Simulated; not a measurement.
**How many bands does the GW gap of PtSSe/PtSSe (1T bilayer) need?**

Aim: see how the G0W0 gap of PtSSe/PtSSe (1T bilayer) on PBEsol moves with empty bands and screening cutoff, and what each rung costs.

Program: an electronic-structure code. Level of theory: G0W0 on PBEsol, plane waves, PAW; PAW set soft_1. Results are calculated unless marked as measured.

### 1. Set-up

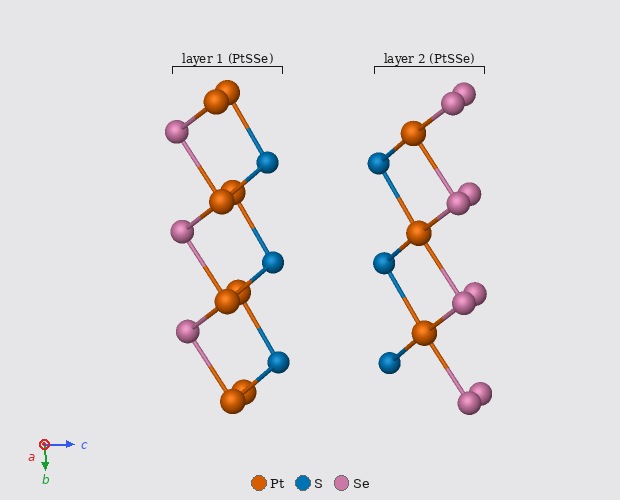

Start, viewed from the side, with the c axis across the page; platinum orange, sulfur blue, selenium pink. 1×3×1 cells are drawn. Bonds to atoms that aren't drawn are left out. Some periodic images of atoms are drawn too.

The cell holds 6 atoms: 2 Pt, 2 S and 2 Se. Cell: a = 3.588 Å, b = 3.588 Å, c = 40.000 Å, α = 90.0°, β = 90.0°, γ = 120.0°. Regions: layer 1 (PtSSe), 3 atoms (1 Pt, 1 S and 1 Se); layer 2 (PtSSe), 3 atoms (1 Pt, 1 S and 1 Se). Vacuum lies along c.

The structure was relaxed with PBEsol-D3(BJ). The runs that relaxed it are not among those shown. Spin-orbit coupling is left out unless a step names it. The Coulomb interaction is cut off across the vacuum.

### 2. 265 empty bands, screening to 41 eV

Now the one-shot GW correction: screening in the RPA, then the self-energy of the levels asked for. This step takes PAW set soft_1 files.

File input.yaml:

```yaml
crystal:
  lattice:
    - [3.5881508399, 0.0, 0.0]
    - [-1.7940754199, 3.10742978, 0.0]
    - [0.0, 0.0, 40.0]
  atoms:
    - { symbol: Pt, position: [0.0, 0.0, 0.4286556576] }
    - { symbol: S, position: [0.3333333333, 0.6666666667, 0.4586162139] }
    - { symbol: Se, position: [0.6666666667, 0.3333333333, 0.3951504528] }
    - { symbol: Pt, position: [0.6666666667, 0.3333333333, 0.5713443424] }
    - { symbol: S, position: [0.3333333333, 0.6666666667, 0.5413837861] }
    - { symbol: Se, position: [0.0, 0.0, 0.6048495472] }
  periodic: [true, true, false]
kpoints:
  mp_grid: { grid: [6, 6, 1] }
hamiltonian:
  xc: pbesol
  pseudopotentials: { kind: paw, paw: { folder: soft_1 }, xc_functional: pbe }
scf:
  occupations: { method: fixed }
gw:
  n_empty_bands: 265
  ecut_chi: 41
  qp_bands: [v2, c2]
  qp_kpoints: band_edges
  screening: { model: contour_deformation }
```

On the command line:

```console
dft run input.yaml --threads 8 --pin off --max-ram 17510MiB --backend cpu --events-out ev --progress --plain --runs-dir out
```

Numbers of over 12 decimals in the logs are rounded to 6 here.

What it wrote:

```text
Engine: dft, aarch64-unknown-linux-gnu
Pseudopotentials: kind: paw
Pseudopotential: Pt, paw, valence charge 18, recommended cutoff 420 eV (normal), soft_1/Pt.paw
Pseudopotential: S, paw, valence charge 6, recommended cutoff 420 eV (normal), soft_1/S.paw
Pseudopotential: Se, paw, valence charge 16, recommended cutoff 420 eV (normal), soft_1/Se.paw
Functional definition: PBEsol
  exchange = pbesol_x
  correlation = pbesol_c
Crystal: 6 atoms, lattice volume = 445.997 Å³
Basis set: ecut = 420 eV, 8575 PW (Γ)
Bands: 48, of which v1, the nominal top of the filled ones, is band 40 counted from 1 (39 counted from 0)
Symmetry: 12 space group operations
Space group: P-3m1 (ITA 164), of the structure as read, at distance tolerance 7.6e-5 Å
k-points: 7 of 36
Non-local potential: Pt, projectors of the file, l = 0: 3, l = 1: 2, l = 2: 2, l = 3: 1
Non-local potential: S, projectors of the file, l = 0: 2, l = 1: 2, l = 2: 1
Non-local potential: Se, projectors of the file, l = 0: 2, l = 1: 2, l = 2: 3, l = 3: 1
PAW form: soft (Blöchl's): semilocal exchange-correlation on the pseudo side does not see the compensation charge
PAW frozen core: Pt, regenerated for the run's functional, and the local potential with it (the file was generated under x = pbe(κ = 0.804, μ = 0.219515), c = pbe(β = 0.066725))
PAW frozen core: S, regenerated for the run's functional, and the local potential with it (the file was generated under x = pbe(κ = 0.804, μ = 0.219515), c = pbe(β = 0.066725))
PAW frozen core: Se, regenerated for the run's functional, and the local potential with it (the file was generated under x = pbe(κ = 0.804, μ = 0.219515), c = pbe(β = 0.066725))
PAW one-centre angular grid: Pt, 590 points (default); XC on 64 Gauss nodes
PAW one-centre angular grid: S, 110 points (default); XC on 64 Gauss nodes
PAW one-centre angular grid: Se, 590 points (default); XC on 64 Gauss nodes
Initial density: superposition of atomic densities (neutral atoms: chi_scale 0, normalization atom)
Initial wavefunctions: pseudopotential atomic-orbital guess
Functional: x = pbesol(κ = 0.804, μ = 0.123457), c = pbesol(β = 0.046)
SCF iter   1: F=—  HF=-37393.372541 eV  |F-HF|=—  |Δ(HF+E_count)|=         —  Δρ=4.61e-2  dr2=1.10e1  ethr=3.10e-3  ⟨swp⟩=7.4  Hψ=1485  notcnv=0  defer=37
preconditioner: auto → Resta (q_TF=auto, 2.049 Å⁻¹)  ε∞=2.6  [insulator: Δε(μ)=1.510 eV  Ē_g=9.340 eV  n_scr=56 (ndim 8)  ℏωp=11.7 eV  f_vac=0.699  ε∞_Penn≈2.6  vacuum switching on, ρ_ref=6.3e-3 e/Å³]
SCF iter   2: F=—  HF=-37392.069299 eV  |F-HF|=—  |Δ(HF+E_count)|=    1.30e0  Δρ=2.39e-2  dr2=4.97e0  ethr=3.10e-3  ⟨swp⟩=4.6  Hψ=1004  notcnv=0  defer=36
SCF iter   3: F=—  HF=-37391.205036 eV  |F-HF|=—  |Δ(HF+E_count)|=   8.64e-1  Δρ=1.02e-2  dr2=3.54e-1  ethr=3.10e-3  ⟨swp⟩=3.7  Hψ=690  notcnv=0  defer=40
SCF iter   4: F=—  HF=-37391.218910 eV  |F-HF|=—  |Δ(HF+E_count)|=   1.39e-2  Δρ=6.21e-3  dr2=6.68e-1  ethr=4.43e-4  ⟨swp⟩=3.7  Hψ=692  notcnv=0  defer=41
SCF iter   5: F=—  HF=-37391.160684 eV  |F-HF|=—  |Δ(HF+E_count)|=   5.82e-2  Δρ=1.61e-3  dr2=5.57e-2  ethr=4.43e-4  ⟨swp⟩=3.0  Hψ=404  notcnv=0  defer=42
SCF iter   6: F=—  HF=-37391.158452 eV  |F-HF|=—  |Δ(HF+E_count)|=   2.23e-3  Δρ=2.72e-4  dr2=6.51e-4  ethr=6.96e-5  ⟨swp⟩=3.0  Hψ=543  notcnv=0  defer=42
SCF iter   7: F=—  HF=-37391.158971 eV  |F-HF|=—  |Δ(HF+E_count)|=   5.19e-4  Δρ=1.70e-4  dr2=1.81e-4  ethr=8.14e-7  ⟨swp⟩=3.1  Hψ=771  notcnv=0  defer=42
SCF iter   8: F=—  HF=-37391.158931 eV  |F-HF|=—  |Δ(HF+E_count)|=   4.01e-5  Δρ=4.72e-5  dr2=1.06e-5  ethr=2.26e-7  ⟨swp⟩=2.6  Hψ=576  notcnv=0  defer=42
SCF iter   9: F=—  HF=-37391.158934 eV  |F-HF|=—  |Δ(HF+E_count)|=   3.29e-6  Δρ=1.22e-5  dr2=1.41e-6  ethr=1.32e-8  ⟨swp⟩=4.0  Hψ=904  notcnv=0  defer=42
SCF iter  10: F=—  HF=-37391.158935 eV  |F-HF|=—  |Δ(HF+E_count)|=   1.49e-7  Δρ=3.83e-6  dr2=2.84e-7  ethr=1.76e-9  ⟨swp⟩=2.4  Hψ=499  notcnv=0  defer=42
SCF iter  11: F=-37391.158935 eV  HF=-37391.158935 eV  |F-HF|=9.02e-10  |Δ(HF+E_count)|=   6.38e-8  Δρ=7.99e-7  dr2=3.97e-9  ethr=1.25e-10  ⟨swp⟩=23.3  Hψ=2080  notcnv=0
SCF 1 converged in 11 iterations: F = -37391.158935 eV  dr2 = 3.97e-9
  greatest PAW one-centre occupation: 1.000 electrons in one spin orbital (limit 2), on the Pt atom at site 3 (counted from 0), in its partial waves of l = 0
NSCF: frozen V_eff on 7 k-points
G₀W₀ screening: q 1/7
[... further progress lines ...]
SCF converged after 11 iterations
Free energy (F): -37391.158935 eV
Harris-Foulkes:  -37391.158935 eV  (|F-HF|=9.02e-10)
Internal energy: -37391.158935 eV  (E = F + TS)
E sigma→0 (E₀):  -37391.158935 eV
Fermi energy:    -5.074503 eV
--- Per-component energies (eV) ---
  E_band       = -2642.595084
  E_kinetic    = 1625.230317
  E_local      = -331676.047493  (includes V_loc(G=0)·N_el)
  E_nonlocal   = -222.201179
  E_hartree    = 164778.371194
  E_xc         = -806.954040
  E_vxc        = -887.296251  (∫ρ·V_xc dr)
  E_paw        = -24049.083677  (= ΣΔE_a)
  E_vpaw       = -1039.021094  (= ΣTr[D̂ρ^β])
  E_aug_tail   = 0.001492  (compensation charges beyond the density's cutoff)
  E_ewald      = 152956.809587
  E_core_change = 2.714865  (= ΣΔE_core)
  E_smearing   = -0.000000  (= −TS)
  E_closure    = 0.000000  (closes the sum)
  Σ components = -37391.158935   (vs F -37391.158935, Δ=0.00e0)
--- Band table (eV; the first three rows and the last of 7) ---
  k-point 0: bands = [... 36 lower, -5.8009, -5.7193, -5.7193, -5.5889, -2.4890, -2.4890, -2.3725, -2.3725, ... 4 higher]
  k-point 1: bands = [... 36 lower, -5.9251, -5.8030, -5.7280, -5.0745, -3.8902, -3.6824, -2.8565, -2.7404, ... 4 higher]
  k-point 2: bands = [... 36 lower, -6.5453, -6.4865, -6.4388, -5.8944, -3.8209, -3.4044, -2.9204, -2.7881, ... 4 higher]
  k-point 6: bands = [... 36 lower, -6.6778, -6.6778, -6.6502, -6.1308, -4.0824, -3.7738, -3.4373, -3.4373, ... 4 higher]
  ° read free of the cell's end (the report's vacuum.weakly_bound_levels)
--- G₀W₀: contour deformation, 7 samples at zero and on the imaginary axis and 1 off it, 36 q-points, 265 empty bands' worth ---
  eigenvalues of the whole cell's RPA ε∞ on this k-mesh (on a slab, of 1 + 4πα/V) = 1.2394, 5.7895, 5.7895; static W/v taken at q = 0 is 0.343886
  bands read: the sum over 305 bands ends inside a degenerate multiplet in 2 slots, whose members it reads at an even weight; the widest, k=0: bands 305 to 306 (counted from 1) at 1/2 each
  gw.qp_kpoints: band_edges: 6 of 7 stored k-points solved, in 1 pass; an edge of the gap read off the rows below is read off those points alone
    valence top: of the k-points left out ik 3 came nearest to being solved in a further pass, in band 40 (counted from 1, as in the quasiparticle table): it holds the edge there only if its correction is more favourable than any solved in that band by at least 1.671 eV; those differ by 0.060 eV
    conduction bottom: of the k-points left out ik 3 came nearest to being solved in a further pass, in band 41 (counted from 1, as in the quasiparticle table): it holds the edge there only if its correction is more favourable than any solved in that band by at least 1.010 eV; those differ by 0.080 eV
    ik  band        ε_KS         Σx   Σc(E_QP)       V_xc       Z   E_QP_lin       E_QP  E_QP is
     0    39     -5.7193   -18.1509     1.7922   -16.4989  0.7203    -5.5799    -5.5792  root
     0    40     -5.5889   -18.9173     2.1437   -16.8883  0.7070    -5.4748    -5.4743  root
     0    41     -2.4890   -16.8192    -2.9606   -20.6213  0.6897    -1.6065    -1.6475  root
     0    42     -2.4890   -16.8192    -2.9606   -20.6213  0.6897    -1.6065    -1.6475  root
     1    39     -5.7280   -20.0342     2.1836   -17.9796  0.7211    -5.5996    -5.5990  root
     1    40     -5.0745   -20.3705     2.1397   -18.3820  0.7187    -4.9241    -4.9233  root
     1    41     -3.8902   -16.0650    -2.4467   -19.2735  0.7315    -3.0987    -3.1285  root
     1    42     -3.6824   -16.2817    -2.5897   -19.6688  0.7256    -2.8460    -2.8849  root
     2    39     -6.4388   -21.9012     3.0722   -18.8413  0.6959    -6.4265    -6.4264  root
     2    40     -5.8944   -21.4207     2.5911   -18.9234  0.7078    -5.8010    -5.8006  root
     2    41     -3.8209   -16.6295    -2.6142   -20.0294  0.7281    -3.0030    -3.0351  root
     2    42     -3.4044   -16.4693    -2.6967   -19.9645  0.7143    -2.5656    -2.6060  root
     4    39     -5.8910   -20.8245     2.5464   -18.3277  0.7110    -5.8415    -5.8414  root
     4    40     -5.2873   -20.6666     2.2543   -18.5522  0.7192    -5.1481    -5.1474  root
     4    41     -3.8300   -15.4088    -2.6888   -18.8757  0.7270    -3.0193    -3.0519  root
     4    42     -3.8191   -15.2756    -2.7311   -18.7701  0.7278    -3.0246    -3.0557  root
     5    39     -6.3445   -23.2291     3.2021   -20.0700  0.7042    -6.3016    -6.3014  root
     5    40     -5.9892   -22.7865     2.9266   -19.9514  0.7083    -5.8980    -5.8977  root
     5    41     -3.8278   -15.9247    -2.6734   -19.3662  0.7249    -3.0280    -3.0597  root
     5    42     -3.6414   -15.7761    -2.7719   -19.3262  0.7197    -2.8230    -2.8632  root
     6    39     -6.6502   -26.0274     3.9771   -22.0841  0.6890    -6.6165    -6.6164  root
     6    40     -6.1308   -25.1331     3.4692   -21.7567  0.7041    -6.0386    -6.0381  root
     6    41     -4.0824   -16.3550    -2.7452   -19.8939  0.7254    -3.2550    -3.2887  root
     6    42     -3.7738   -15.5172    -2.8355   -19.1401  0.7171    -2.9494    -2.9864  root
```

Elapsed: 63 s, on 8 threads of Arm Neoverse V1, shared host; peak memory 3.3 GiB; 8 min of CPU time.

In the SCF lines HF is the Harris–Foulkes energy and dr2 the Hartree energy of the density residual, in eV; the loop may stop once dr2 is under the threshold and the program's other checks hold. Hψ counts applications of the Hamiltonian.

This step gave:

* bands summed: 305
* plane waves in the screening matrix: 239
* q-points in the mesh: 36
* G0W0 gap on the mesh: 1.635 eV
* k of the valence top: 0, 0.1667, 0
* k of the conduction bottom: 0.3333, 0.3333, 0
* starting gap on the mesh: 0.9921 eV
* Z at the valence top: 0.7187
* Z at the conduction bottom: 0.7254
* least direct G0W0 gap on the computed points: 1.795 eV

The gap on the mesh goes from 0.99 eV to 1.63 eV, a correction of +0.64 eV. Between the two edge states, bare exchange in place of the xc potential would open the gap by 5.53 eV, and correlation takes back 4.88 eV.

### 3. 657 empty bands, screening to 75 eV

Another rung: the empty bands reach about as high as the screening cutoff, so the two stay in balance.

Edit input.yaml of step 2 so:

```diff
@@ -20,5 +20,6 @@
   occupations: { method: fixed }
+  convergence: { dr2_threshold: 1.0e-10 }
 gw:
-  n_empty_bands: 265
-  ecut_chi: 41
+  n_empty_bands: 657
+  ecut_chi: 75.0
   qp_bands: [v2, c2]
```

What it wrote:

```text
[...]
Crystal: 6 atoms, lattice volume = 445.997 Å³
Basis set: ecut = 420 eV, 8575 PW (Γ)
Bands: 48, of which v1, the nominal top of the filled ones, is band 40 counted from 1 (39 counted from 0)
Symmetry: 12 space group operations
[...]
k-points: 7 of 36
[...]
SCF iter   1: F=—  HF=-37393.372541 eV  |F-HF|=—  |Δ(HF+E_count)|=         —  Δρ=4.61e-2  dr2=1.10e1  ethr=3.10e-3  ⟨swp⟩=7.4  Hψ=1485  notcnv=0  defer=37
[...]
SCF iter  14: F=-37391.158935 eV  HF=-37391.158935 eV  |F-HF|=4.66e-10  |Δ(HF+E_count)|=  1.38e-10  Δρ=3.84e-8  dr2=2.42e-11  ethr=1.00e-12  ⟨swp⟩=22.4  Hψ=1942  notcnv=0
SCF 1 converged in 14 iterations: F = -37391.158935 eV  dr2 = 2.42e-11
[...]
NSCF: frozen V_eff on 7 k-points
G₀W₀ screening: q 1/7
[... further progress lines ...]
SCF converged after 14 iterations
Free energy (F): -37391.158935 eV
[...]
Internal energy: -37391.158935 eV  (E = F + TS)
E sigma→0 (E₀):  -37391.158935 eV
Fermi energy:    -5.074489 eV
[...]
--- Band table (eV; the first three rows and the last of 7) ---
  k-point 0: bands = [... 36 lower, -5.8008, -5.7193, -5.7193, -5.5889, -2.4890, -2.4890, -2.3725, -2.3725, ... 4 higher]
  k-point 1: bands = [... 36 lower, -5.9250, -5.8030, -5.7279, -5.0745, -3.8902, -3.6824, -2.8565, -2.7404, ... 4 higher]
  k-point 2: bands = [... 36 lower, -6.5453, -6.4864, -6.4387, -5.8944, -3.8209, -3.4044, -2.9204, -2.7881, ... 4 higher]
  k-point 6: bands = [... 36 lower, -6.6778, -6.6778, -6.6502, -6.1308, -4.0823, -3.7738, -3.4372, -3.4372, ... 4 higher]
  ° read free of the cell's end (the report's vacuum.weakly_bound_levels)
[...]
0    39     -5.7193   -18.1509     1.4667   -16.4989  0.7147    -5.9060    -5.9047  root
     0    40     -5.5889   -18.9174     1.8615   -16.8883  0.6999    -5.7577    -5.7565  root
     0    41     -2.4890   -16.8192    -3.2384   -20.6213  0.6839    -1.9047    -1.9253  root
     0    42     -2.4890   -16.8192    -3.2384   -20.6213  0.6839    -1.9047    -1.9253  root
     1    39     -5.7279   -20.0342     1.8671   -17.9795  0.7157    -5.9169    -5.9155  root
     1    40     -5.0745   -20.3705     1.8294   -18.3820  0.7117    -5.2345    -5.2336  root
     1    41     -3.8902   -16.0650    -2.6892   -19.2735  0.7267    -3.3597    -3.3709  root
     1    42     -3.6824   -16.2816    -2.8339   -19.6688  0.7206    -3.1142    -3.1291  root
[...]
6    39     -6.6502   -26.0274     3.7354   -22.0841  0.6844    -6.8611    -6.8581  root
     6    40     -6.1308   -25.1331     3.2026   -21.7567  0.6984    -6.3063    -6.3047  root
     6    41     -4.0823   -16.3550    -2.9855   -19.8939  0.7204    -3.5157    -3.5290  root
     6    42     -3.7738   -15.5172    -3.0864   -19.1401  0.7118    -3.2223    -3.2373  root
```

Elapsed: 5.1 min, on 8 threads; peak memory 8.9 GiB.

This step gave:

| Quantity | Value |
| --- | --- |
| bands summed | 697 |
| plane waves in the screening matrix | 711 |
| q-points in the mesh | 36 |
| G0W0 gap on the mesh | 1.705 eV |
| k of the valence top | 0, 0.1667, 0 |
| k of the conduction bottom | 0.3333, 0.3333, 0 |
| starting gap on the mesh | 0.9921 eV |
| Z at the valence top | 0.7117 |
| Z at the conduction bottom | 0.7204 |
| least direct G0W0 gap on the computed points | 1.863 eV |

Against the run with 6×6×1 mesh, 265 empty bands, screening to 41 eV, PAW set soft_1 files, the gap moves by +0.07 eV.

### 4. The runs together

Times are wall times on 8 threads of Arm Neoverse V1, shared host, good to a factor of about two.

| mesh | files | frequency | bands summed | cutoff (eV) | start (eV) | G0W0 (eV) | time | host memory (GiB) |
| --- | --- | --- | --- | --- | --- | --- | --- | --- |
| 6×6×1 | PAW set soft_1 | contour deformation | 305 | 41 | 0.992 | 1.635 | 63 s | 3.3 |
| 6×6×1 | PAW set soft_1 | contour deformation | 697 | 75 | 0.992 | 1.705 | 5.1 min | 8.9 |

The parts of the quasiparticle energy at the two band edges (eV; QP = start + Σx + Σc − Vxc):

| run | edge | start | Σx | Σc | Vxc | Z | QP |
| --- | --- | --- | --- | --- | --- | --- | --- |
| 305 bands | valence top | -5.07 | -20.37 | 2.14 | -18.38 | 0.72 | -4.92 |
| 305 bands | conduction bottom | -4.08 | -16.36 | -2.75 | -19.89 | 0.73 | -3.29 |
| 697 bands | valence top | -5.07 | -20.37 | 1.83 | -18.38 | 0.71 | -5.23 |
| 697 bands | conduction bottom | -4.08 | -16.36 | -2.99 | -19.89 | 0.72 | -3.53 |

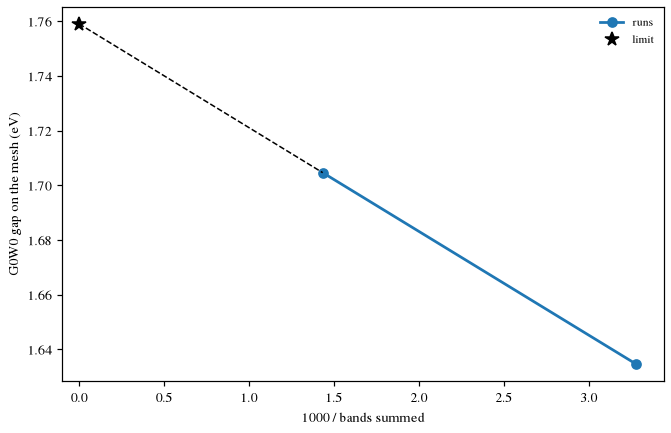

The gap against one over the number of bands; the dashed line carries the two highest rungs to the limit.

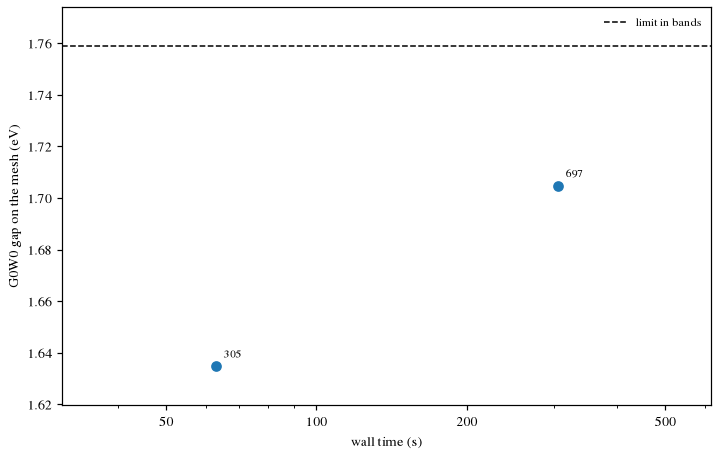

Result against wall time.

### 5. Summary of results

| Quantity | Value |
| --- | --- |
| 305 bands, 41 eV | 1.635 eV |
| 697 bands, 75 eV | 1.705 eV |
| estimated limit in bands and cutoff | 1.76 eV |
| mesh and start | 6×6×1, PBEsol |

A line in one over the bands through the two rungs gives 1.76 eV, +0.05 eV from the top rung; with two points alone it is an unchecked estimate. The rungs stand 0.12 eV (305 bands) and 0.05 eV (697 bands) from it. From 305 to 697 bands the gap moves by +0.07 eV while the time grows 4.8-fold. Σc changes by −0.31 eV at the valence top and −0.24 eV at the conduction bottom, so the levels themselves move more than the gap between them. The 6×6×1 mesh misses a band edge: over a band path and its finer mesh (run apart) the PBEsol gap is 0.79 eV, so the G0W0 gap over the zone may lie about 0.20 eV below its value on the mesh. The mesh in the plane is coarse for a sheet; gap and any exciton binding can still move on denser ones. The runs have no spin polarisation. For a closed low-spin shell that is the natural state; where a d or f shell is open it is a constraint, and the gap is then not the crystal's own. With d states at the gap, one-shot GW leans hard on its start. The many-body steps are scalar-relativistic: spin-orbit coupling is not in them.

[Paths, hosts, dates, memory and timing lines, banners, echoed tables and standing remarks are left out of the program output.]

[Logs are printed without paths, hosts, clocks, repeated set-up lines and the standing remarks that a program may print on its own settings, such as how far it seeks lower states.]

[Runs of the session that timed out or met a known fault of the program may be left out.]

[Cells called generated may have been cut or substituted from an entry of the Crystallography Open Database or the Materials Project.]

[Hosts, paths, dates, database ids (printed as entryN), source tags and the programs' standing remarks are cut or masked in the printed files.]
